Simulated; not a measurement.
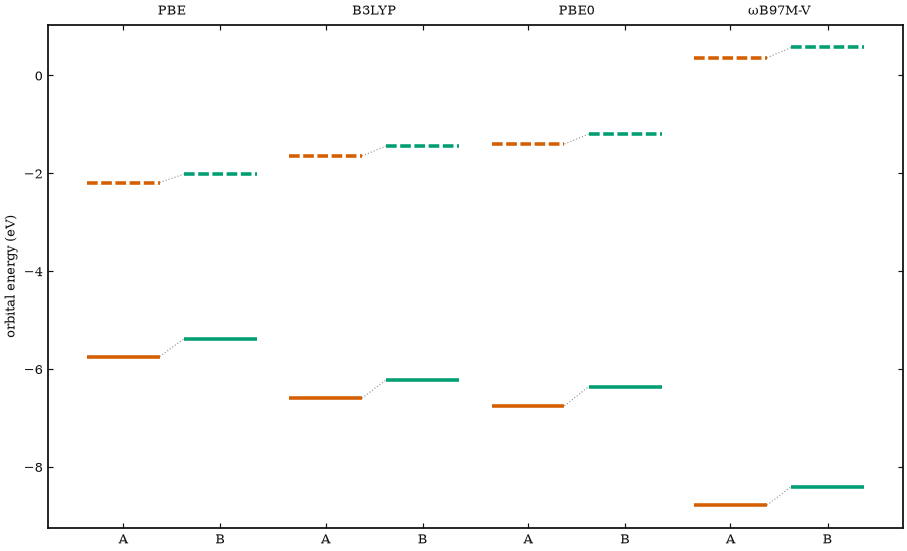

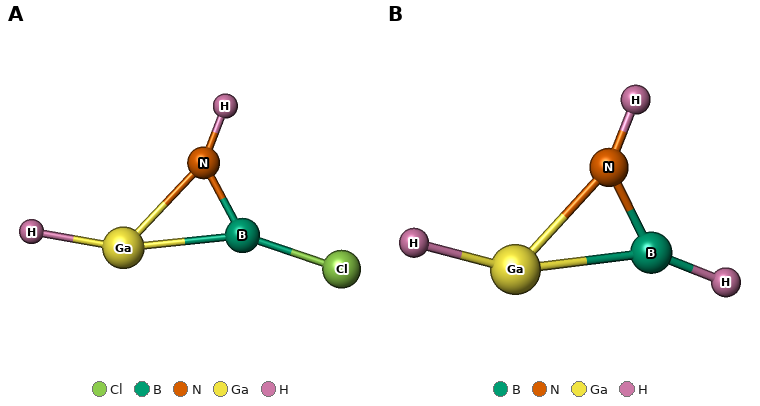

One change: A, GaBNH₂Cl (SMILES Cl[B]1[NH][GaH]1), becomes B, GaBNH₃ (SMILES [BH]1[NH][GaH]1). Cl on B is replaced by H. HOMO (solid) and LUMO (dashed) computed in def2-TZVPP at PBE0-D4/def2-TZVP geometries, both minima by their frequencies, gas phase. Empty levels above zero depend strongly on the basis.

What does the change do to HOMO and LUMO?

PBE: the HOMO rises by 0.36 eV, the LUMO rises by 0.17 eV, and the separation goes from 3.56 to 3.37 eV. B3LYP: the HOMO rises by 0.38 eV, the LUMO rises by 0.20 eV, and the separation goes from 4.95 to 4.77 eV. PBE0: the HOMO rises by 0.39 eV, the LUMO rises by 0.20 eV, and the separation goes from 5.35 to 5.16 eV. ωB97M-V: the HOMO rises by 0.38 eV, the LUMO rises by 0.21 eV, and the separation goes from 9.14 to 8.97 eV.

Do the functionals agree on the effect?

They agree on the direction for both levels; the HOMO shift lies between 0.36 and 0.39 eV and the LUMO shift between 0.17 and 0.21 eV, while the separations themselves differ by up to 5.6 eV between functionals.
